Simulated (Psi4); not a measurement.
# C5H10 (3-methyl-1-butene) at PBE0/def2-SVP

What is the energy change on altering one bond length of C5H10 (3-methyl-1-butene) at PBE0/def2-SVP? 

The results are computed with Psi4 1.11.

1 further run of the same task is left out (set aside as unsound or not needed).

## 1. Starting point

C5H10: 15 atoms, total charge 0, spin state singlet. SMILES: `C=CC(C)C`. The shape is that of a PBE0-D4/def2-TZVP optimisation. This is one conformer, not always the lowest.

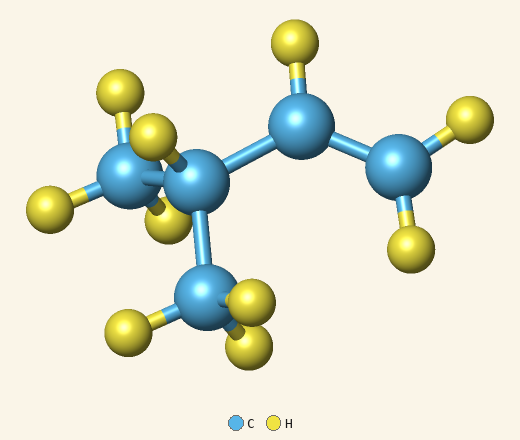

Viewed from a chosen angle; carbon blue, hydrogen yellow.

## 2. Energy and forces at PBE0/def2-SVP

File run_ase.py:

```python
import numpy as np
from ase.calculators.psi4 import Psi4
from ase import Atoms

a = Atoms(['C', 'C', 'C', 'C', 'C', 'H', 'H', 'H', 'H', 'H', 'H', 'H', 'H', 'H', 'H'], positions=[
    [-1.650600, 0.611500, 1.131300],
    [-0.550400, -0.127700, 1.102700],
    [0.571800, -0.035700, 0.113600],
    [0.789600, -1.393500, -0.552500],
    [0.391400, 1.059600, -0.922200],
    [-2.409300, 0.455700, 1.889300],
    [-1.838800, 1.396700, 0.407500],
    [-0.426900, -0.902500, 1.858500],
    [1.480200, 0.189200, 0.691400],
    [0.944200, -2.181400, 0.188800],
    [1.663700, -1.370700, -1.208000],
    [-0.080500, -1.667700, -1.155400],
    [0.280400, 2.041400, -0.456600],
    [-0.494200, 0.875200, -1.537200],
    [1.255500, 1.099700, -1.589100],
])
calc = Psi4(atoms=a, method='pbe0', basis='def2-SVP', memory='1600MB', num_threads=1, charge=0, multiplicity=1, label='psi4-calc', reference='rks')
calc.psi4.set_options({'puream': True, 'e_convergence': 1e-09, 'd_convergence': 1e-08, 'scf_type': 'pk', 'dft_radial_points': 99, 'dft_spherical_points': 590})
a.calc = calc

forces = a.get_forces()
print(f'energy: {a.get_potential_energy():.6f} eV')
print('forces / eV A^-1')
print(np.round(forces, 5))
```

Run with:

```
$ python run_ase.py
```

psi4-calc.dat:

```text
gradient() will perform analytic gradient computation.

   => Loading Basis Set <=

    Name: DEF2-SVP
    Role: ORBITAL
    Keyword: BASIS

         ---------------------------------------------------------
                                   SCF
                              RKS Reference
                        1 Threads,   1525 MiB Core
         ---------------------------------------------------------

  ==> Geometry <==

    Molecular point group: c1
    Full point group: C1

    Geometry (in Angstrom), charge = 0, multiplicity = 1:

       Center              X                  Y                   Z               Mass
    ------------   -----------------  -----------------  -----------------  -----------------
         C           -1.579234475498     0.592870880952     0.994925691043    12.000000000000
         C           -0.479034475498    -0.146329119048     0.966325691043    12.000000000000
         C            0.643165524502    -0.054329119048    -0.022774308957    12.000000000000
         C            0.860965524502    -1.412129119048    -0.688874308957    12.000000000000
         C            0.462765524502     1.040970880952    -1.058574308957    12.000000000000
         H           -2.337934475498     0.437070880952     1.752925691043     1.007825032230
         H           -1.767434475498     1.378070880952     0.271125691043     1.007825032230
         H           -0.355534475498    -0.921129119048     1.722125691043     1.007825032230
         H            1.551565524502     0.170570880952     0.555025691043     1.007825032230
         H            1.015565524502    -2.200029119048     0.052425691043     1.007825032230
         H            1.735065524502    -1.389329119048    -1.344374308957     1.007825032230
         H           -0.009134475498    -1.686329119048    -1.291774308957     1.007825032230
         H            0.351765524502     2.022770880952    -0.592974308957     1.007825032230
         H           -0.422834475498     0.856570880952    -1.673574308957     1.007825032230
         H            1.326865524502     1.081070880952    -1.725474308957     1.007825032230

  Running in c1 symmetry.

  Rotational constants: A =      0.24617  B =      0.13198  C =      0.09697 [cm^-1]
  Rotational constants: A =   7379.96411  B =   3956.77600  C =   2907.11123 [MHz]
  Nuclear repulsion =  177.632677160204679

  Charge       = 0
  Multiplicity = 1
  Electrons    = 40
  Nalpha       = 20
  Nbeta        = 20

  ==> Algorithm <==

  SCF Algorithm Type is PK.
  DIIS enabled.
  MOM disabled.
  Fractional occupation disabled.
  Guess Type is SAD.
  Energy threshold   = 1.00e-09
  Density threshold  = 1.00e-08
  Integral threshold = 1.00e-12

  ==> Primary Basis <==

  Basis Set: DEF2-SVP
    Blend: DEF2-SVP
    Number of shells: 60
    Number of basis functions: 120
    Number of Cartesian functions: 125
    Spherical Harmonics?: true
    Max angular momentum: 2

  ==> DFT Potential <==

   => LibXC <=

    Version 7.1.2

   => Composite Functional: PBE0 <=

    PBE0 Hyb-GGA Exchange-Correlation Functional

    Deriv               =              1
    GGA                 =           TRUE
    Meta                =          FALSE

    Exchange Hybrid     =           TRUE
    MP2 Hybrid          =          FALSE

   => Exchange Functionals <=

    0.7500   Perdew, Burke & Ernzerhof

   => Exact (HF) Exchange <=

    0.2500               HF

   => Correlation Functionals <=

    1.0000   Perdew, Burke & Ernzerhof

   => LibXC Density Thresholds  <==

    XC_HYB_GGA_XC_PBEH:  1.00E-15

   => Molecular Quadrature <=

    Radial Scheme          =       TREUTLER
    Pruning Scheme         =           NONE
    Nuclear Scheme         =       TREUTLER

    Blocking Scheme        =         OCTREE
    BS radius alpha        =              1
    Pruning alpha          =              1
    Radial Points          =             99
    Spherical Points       =            590
    Total Points           =         815003
    Total Blocks           =           5583
    Max Points             =            256
    Max Functions          =            119
    Weights Tolerance      =       1.00E-15

  ==> Integral Setup <==

  Using in-core PK algorithm.
   Calculation information:
      Number of atoms:                  15
      Number of AO shells:              60
      Number of primitives:            110
      Number of atomic orbitals:       125
      Number of basis functions:       120

      Integral cutoff                 1.00e-12
      Number of threads:                 1

  Performing in-core PK
  Using 52714860 doubles for integral storage.
  We computed 1584612 shell quartets total.
  Whereas there are 1675365 unique shell quartets.

  ==> DiskJK: Disk-Based J/K Matrices <==

    J tasked:                  Yes
    K tasked:                  Yes
    wK tasked:                  No
    Memory [MiB]:             1029
    Schwarz Cutoff:          1E-12

  Cached 4.8% of DFT collocation blocks in 0.103 [GiB].

  Minimum eigenvalue in the overlap matrix is 1.3343794504E-03.
  Reciprocal condition number of the overlap matrix is 1.9713876620E-04.
    Using symmetric orthogonalization.

  ==> Pre-Iterations <==

  SCF Guess: Superposition of Atomic Densities via on-the-fly atomic UHF (no occupation information).

   -------------------------
    Irrep   Nso     Nmo
   -------------------------
     A        120     120
   -------------------------
    Total     120     120
   -------------------------

  ==> Iterations <==

                        Total Energy        Delta E     RMS |[F,P]|

   @RKS iter SAD:  -195.53033014997672   -1.95530e+02   0.00000e+00
   @RKS iter   1:  -195.72088403077359   -1.90554e-01   7.16199e-03 ADIIS/DIIS
   @RKS iter   2:  -195.63258101866668    8.83030e-02   7.90115e-03 ADIIS/DIIS
   @RKS iter   3:  -196.13870073682736   -5.06120e-01   7.84832e-04 ADIIS/DIIS
   @RKS iter   4:  -196.14166525635872   -2.96452e-03   4.62202e-04 ADIIS/DIIS
   @RKS iter   5:  -196.14319166269865   -1.52641e-03   1.07709e-04 ADIIS/DIIS
   @RKS iter   6:  -196.14327412623328   -8.24635e-05   2.45062e-05 DIIS
   @RKS iter   7:  -196.14327825326652   -4.12703e-06   4.56101e-06 DIIS
   @RKS iter   8:  -196.14327840814917   -1.54883e-07   7.04869e-07 DIIS
   @RKS iter   9:  -196.14327841238543   -4.23626e-09   9.60868e-08 DIIS
   @RKS iter  10:  -196.14327841244383   -5.84066e-11   4.43554e-08 DIIS
   @RKS iter  11:  -196.14327841245978   -1.59446e-11   9.49911e-09 DIIS
  Energy and wave function converged.

  ==> Post-Iterations <==

   Electrons on quadrature grid:
      Ntotal   =   40.0000031323 ; deviation = 3.132e-06

    Orbital Energies [Eh]
    ---------------------

    Doubly Occupied:

       1A    -10.237586     2A    -10.230259     3A    -10.222380
       4A    -10.220366     5A    -10.219691     6A     -0.834629
       7A     -0.749626     8A     -0.698790     9A     -0.625549
      10A     -0.540973    11A     -0.493655    12A     -0.460557
      13A     -0.451406    14A     -0.407366    15A     -0.390810
      16A     -0.387365    17A     -0.356171    18A     -0.343738
      19A     -0.336221    20A     -0.268423

    Virtual:

      21A      0.024649    22A      0.073207    23A      0.100415
      24A      0.115584    25A      0.120494    26A      0.133575
      27A      0.149757    28A      0.156725    29A      0.174115
      30A      0.186884    31A      0.192589    32A      0.222974
      33A      0.247400    34A      0.283389    35A      0.359216
      36A      0.411945    37A      0.416746    38A      0.436207
      39A      0.454325    40A      0.483386    41A      0.499377
      42A      0.542533    43A      0.581998    44A      0.609298
      45A      0.629170    46A      0.637917    47A      0.658712
      48A      0.666147    49A      0.667705    50A      0.680471
      51A      0.693979    52A      0.700384    53A      0.709491
      54A      0.718912    55A      0.729318    56A      0.731905
      57A      0.741132    58A      0.752653    59A      0.767543
      60A      0.867588    61A      0.900430    62A      0.951130
      63A      1.042988    64A      1.068726    65A      1.145568
      66A      1.189651    67A      1.226253    68A      1.247936
      69A      1.291980    70A      1.322496    71A      1.436763
      72A      1.541954    73A      1.554085    74A      1.567560
      75A      1.586694    76A      1.632789    77A      1.682903
      78A      1.702565    79A      1.732677    80A      1.756882
      81A      1.807748    82A      1.813374    83A      1.830934
      84A      1.841063    85A      1.846879    86A      1.862137
      87A      1.880843    88A      1.907274    89A      1.910774
      90A      1.943781    91A      1.973051    92A      1.992295
      93A      2.018843    94A      2.064615    95A      2.095138
      96A      2.175654    97A      2.215032    98A      2.260918
      99A      2.292525   100A      2.373524   101A      2.383309
     102A      2.430324   103A      2.453868   104A      2.473230
     105A      2.496689   106A      2.596667   107A      2.606548
     108A      2.629166   109A      2.684604   110A      2.768010
     111A      2.803297   112A      2.858349   113A      2.908302
     114A      2.937542   115A      2.952361   116A      3.003095
     117A      3.053412   118A      3.098495   119A      3.140409
     120A      3.356375

    Final Occupation by Irrep:
              A
    DOCC [    20 ]
    NA   [    20 ]
    NB   [    20 ]

  @RKS Final Energy:  -196.14327841245978

   => Energetics <=

    Nuclear Repulsion Energy =            177.6326771602046790
    One-Electron Energy =                -614.0099829098433020
    Two-Electron Energy =                 263.4582802616837398
    DFT Exchange-Correlation Energy =     -23.2242529245048850
    Empirical Dispersion Energy =           0.0000000000000000
    VV10 Nonlocal Energy =                  0.0000000000000000
    Total Energy =                       -196.1432784124597504

Computation Completed

Properties will be evaluated at   0.000000,   0.000000,   0.000000 [a0]

Properties computed using the SCF density matrix

 Multipole Moments:

 ------------------------------------------------------------------------------------
     Multipole            Electronic (a.u.)      Nuclear  (a.u.)        Total (a.u.)
 ------------------------------------------------------------------------------------

 L = 1.  Multiply by 2.5417464519 to convert [e a0] to [Debye]
 Dipole X            :         -0.8715073            1.0199248            0.1484176
 Dipole Y            :          0.1893356           -0.2350153           -0.0456797
 Dipole Z            :          2.0832558           -2.1323147           -0.0490589
 Magnitude           :                                                    0.1628533

 ------------------------------------------------------------------------------------

	total time  =         34 seconds =       0.57 minutes

         ------------------------------------------------------------
                                   SCF GRAD
         ------------------------------------------------------------

  ==> Geometry <==

    Molecular point group: c1
    Full point group: C1

    Geometry (in Angstrom), charge = 0, multiplicity = 1:

       Center              X                  Y                   Z               Mass
    ------------   -----------------  -----------------  -----------------  -----------------
         C           -1.579234475498     0.592870880952     0.994925691043    12.000000000000
         C           -0.479034475498    -0.146329119048     0.966325691043    12.000000000000
         C            0.643165524502    -0.054329119048    -0.022774308957    12.000000000000
         C            0.860965524502    -1.412129119048    -0.688874308957    12.000000000000
         C            0.462765524502     1.040970880952    -1.058574308957    12.000000000000
         H           -2.337934475498     0.437070880952     1.752925691043     1.007825032230
         H           -1.767434475498     1.378070880952     0.271125691043     1.007825032230
         H           -0.355534475498    -0.921129119048     1.722125691043     1.007825032230
         H            1.551565524502     0.170570880952     0.555025691043     1.007825032230
         H            1.015565524502    -2.200029119048     0.052425691043     1.007825032230
         H            1.735065524502    -1.389329119048    -1.344374308957     1.007825032230
         H           -0.009134475498    -1.686329119048    -1.291774308957     1.007825032230
         H            0.351765524502     2.022770880952    -0.592974308957     1.007825032230
         H           -0.422834475498     0.856570880952    -1.673574308957     1.007825032230
         H            1.326865524502     1.081070880952    -1.725474308957     1.007825032230

  Nuclear repulsion =  177.632677160204679

  ==> Basis Set <==

  Basis Set: DEF2-SVP
    Blend: DEF2-SVP
    Number of shells: 60
    Number of basis functions: 120
    Number of Cartesian functions: 125
    Spherical Harmonics?: true
    Max angular momentum: 2

  ==> DirectJKGrad: Integral-Direct SCF Gradients <==

    Gradient:                    1
    J tasked:                  Yes
    K tasked:                  Yes
    wK tasked:                  No
    Integrals threads:           1
    Schwarz Cutoff:          1E-12

  ==> DFT Potential <==

   => LibXC <=

    Version 7.1.2

   => Composite Functional: PBE0 <=

    PBE0 Hyb-GGA Exchange-Correlation Functional

    Deriv               =              1
    GGA                 =           TRUE
    Meta                =          FALSE

    Exchange Hybrid     =           TRUE
    MP2 Hybrid          =          FALSE

   => Exchange Functionals <=

    0.7500   Perdew, Burke & Ernzerhof

   => Exact (HF) Exchange <=

    0.2500               HF

   => Correlation Functionals <=

    1.0000   Perdew, Burke & Ernzerhof

   => LibXC Density Thresholds  <==

    XC_HYB_GGA_XC_PBEH:  1.00E-15

   => Molecular Quadrature <=

    Radial Scheme          =       TREUTLER
    Pruning Scheme         =           NONE
    Nuclear Scheme         =       TREUTLER

    Blocking Scheme        =         OCTREE
    BS radius alpha        =              1
    Pruning alpha          =              1
    Radial Points          =             99
    Spherical Points       =            590
    Total Points           =         815003
    Total Blocks           =           5583
    Max Points             =            256
    Max Functions          =            119
    Weights Tolerance      =       1.00E-15

  -Total Gradient:
     Atom            X                  Y                   Z
    ------   -----------------  -----------------  -----------------
       1        0.003285933460    -0.001836629964    -0.000397655026
       2       -0.005376598840     0.001104943761     0.002061811095
       3        0.002288353707     0.001253928641     0.003218060006
       4        0.000011145325    -0.003764154351    -0.002064574011
       5       -0.001078709886     0.002544420869    -0.002793202712
       6        0.004806396787     0.000870424182    -0.004684441142
       7        0.001355006792    -0.004771694381     0.004161574750
       8       -0.000707283563     0.004286384805    -0.004409900153
       9       -0.004179060478    -0.001002846581    -0.002757055520
      10       -0.000916605809     0.004360204856    -0.003514342295
      11       -0.004443221815     0.000286143692     0.003385012837
      12        0.004319678540     0.001701152911     0.003121426128
      13        0.000516073788    -0.005178464150    -0.002123766265
      14        0.004407125612     0.000711190084     0.003202573179
      15       -0.004289199333    -0.000565566990     0.003595749822

	total time  =          9 seconds =       0.15 minutes
```

The script printed:

```text
energy: -5337.330465 eV
forces / eV A^-1
[[-0.16897  0.09444  0.02045]
 [ 0.27648 -0.05682 -0.10602]
 [-0.11767 -0.06448 -0.16548]
 [-0.00057  0.19356  0.10616]
 [ 0.05547 -0.13084  0.14363]
 [-0.24715 -0.04476  0.24088]
 [-0.06968  0.24537 -0.214  ]
 [ 0.03637 -0.22041  0.22677]
 [ 0.2149   0.05157  0.14177]
 [ 0.04713 -0.22421  0.18071]
 [ 0.22848 -0.01471 -0.17406]
 [-0.22213 -0.08748 -0.16051]
 [-0.02654  0.26629  0.10921]
 [-0.22662 -0.03657 -0.16468]
 [ 0.22056  0.02908 -0.1849 ]]
```

Wall time 44 s (1 thread of AMD EPYC 9R14 (Zen 4), shared host); peak memory 0.79 GiB.

(Part 1 of 2 ends here.)
